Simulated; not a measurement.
# NaB2: one candidate of a structure search

Aim: relax a trial structure of NaB2 and see where it ends.

Method: DFT PBE, scalar-relativistic, plane waves, PAW.

## 1. The system as given

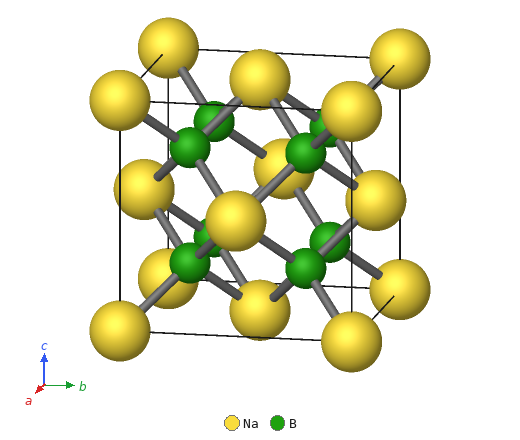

The starting structure, seen slightly off an axis (sodium yellow, boron green). Atoms on the faces are drawn again on the opposite ones. The cell drawn here is the conventional one.

Coordinates:

```cif
data_structure
_symmetry_space_group_name_H-M 'Fm-3m'
_symmetry_Int_Tables_number 225
_cell_length_a 5.0470
_cell_length_b 5.0470
_cell_length_c 5.0470
_cell_angle_alpha 90.000
_cell_angle_beta 90.000
_cell_angle_gamma 90.000
_cell_volume 128.56
loop_
_atom_site_label
_atom_site_type_symbol
_atom_site_symmetry_multiplicity
_atom_site_Wyckoff_symbol
_atom_site_fract_x
_atom_site_fract_y
_atom_site_fract_z
_atom_site_occupancy
Na1 Na 4 a 0.00000 0.00000 0.00000 1
B1 B 8 c 0.25000 0.75000 0.75000 1
```

A structure generator made this guess: species swapped into a database cell of YH2 (Fm-3m, No. 225), with Na on the Y sites and B on the H sites. Lengths come from tabulated atomic sizes and are only a guess.

## 2. A first look at the guess

The input, input.yaml:

```yaml
crystal:
  lattice:
    - [0.0, 2.52350207, 2.52350207]
    - [2.52350207, 0.0, 2.52350207]
    - [2.52350207, 2.52350207, 0.0]
  atoms:
    - { symbol: Na, position: [0.0, 0.0, 0.0] }
    - { symbol: B, position: [0.25, 0.25, 0.25] }
    - { symbol: B, position: [0.75, 0.75, 0.75] }
basis:
  ecutwfc: 420
kpoints:
  mp_grid: { grid: [6, 6, 6] }
hamiltonian:
  xc: pbe
scf:
  occupations: { method: gaussian, width: 0.1 }
  lower_state_search: "off"
output:
  forces: true
  stress: true
  eigenvalues: true
```

Run with:

```bash
$ dft run input.yaml --threads 1 --pin off --max-ram 2560MiB --backend cpu --events-out ev --progress --plain --runs-dir out
```

Standard output, shortened:

```text
[...]
SCF converged after 6 iterations
Free energy (F): -1790.037727 eV
[...]
E sigma→0 (E₀):  -1790.032254 eV
Entropy (-TS):   -0.010946 eV (-3.649 meV/atom)
Fermi energy:    6.446689 eV
[...]
--- Forces (eV/Å), atoms counted from 1 ---
  atom   1  Na    -0.00000000     0.00000000    -0.00000000
  atom   2  B      0.00000000     0.00000000     0.00000000
  atom   3  B     -0.00000000     0.00000000     0.00000000
[...]
--- Stress (GPa, compression-positive) ---
       25.300973      -0.000000      -0.000000
       -0.000000      25.300973      -0.000000
        0.000000      -0.000000      25.300973
  P = ⅓ Tr σ = 25.3010 GPa (253.010 kbar)
--- Band table (eV; the first three rows and the last of 16) ---
  k-point 0: bands = ["-44.0223", "-15.9999", "-15.9999", "-15.9999", "-3.4747", "6.8455", "6.8455", "6.8455", "8.4273", "12.3462", "12.3462", "12.3462"]
[...]
```

Wall time 0.54 s (1 thread of Arm Neoverse V2, shared host); peak memory 0.25 GiB.

Read-out: pressure 25.3 GPa, largest force 0.00 eV/Å, gap on this mesh none (metal). A cheap, loose relaxation comes first.

(Continued in part 2 of 3.)
